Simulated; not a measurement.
This input was run:

```
crystal:
  lattice:
    - [3.8339992413, 0.0, 0.0]
    - [0.0, 3.8339992413, 0.0]
    - [0.0, 0.0, 24.750998862]
  atoms:
    - { symbol: Mg, position: [0.5, 0.5, 0.3434204837] }
    - { symbol: Gd, position: [0.0, 0.0, 0.420871888], spin: 7.9 }
    - { symbol: Mg, position: [0.5, 0.5, 0.4977631648] }
    - { symbol: Gd, position: [0.0, 0.0, 0.572551198], spin: 7.79 }
    - { symbol: Li, position: [0.5, 0.5, 0.6720124611], spin: 1.0 }
basis:
  ecutwfc: 420
kpoints:
  mp_grid: { grid: [8, 8, 1] }
hamiltonian:
  xc: pbe
scf:
  occupations: { method: gaussian, width: 0.1 }
  lower_state_search: "off"
output:
  forces: true
  eigenvalues: true
  populations: true
  write_density: true
  write_potential: true
  elf: true
  volumetric_format: npy
magnetization:
  spin_polarized: true
efield:
  axis: 3
  dipole_correction: true
  ramp_width: 0.04
```

Launched with:
```bash
dft run input.yaml --threads 4 --pin off --max-ram 10240MiB --backend cpu --events-out ev --progress --plain --runs-dir out
```

What does the potential across the slab give for the work function?

The work function is 2.90 eV at the right face and 3.44 eV at the left. The vacuum level is 0.54 eV higher at the left than at the right, so the slab carries a dipole along its normal; the ramp in the vacuum, at or near the edge of the plot, is the dipole correction that keeps each side flat. The outermost atoms are 8.1 Å apart, which leaves 16.6 Å of vacuum in a cell 24.8 Å high.

The run may have settled in a state above the lowest, so this need not be the ground state. Spin-orbit coupling is left out, which matters for Gd.

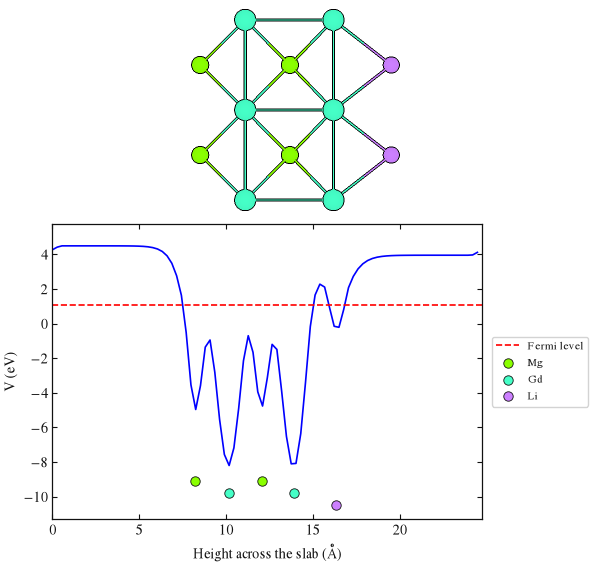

Plane-averaged electrostatic potential energy of an electron across the slab; circles at the bottom mark the heights of the atoms. The structure is drawn too.

Time and hardware: the PBE single point behind this (5 atoms in its input) took 29 s on 4 threads of Arm Neoverse V1, with a peak memory of 0.93 GiB. The host was shared with other jobs. The program was a development build.
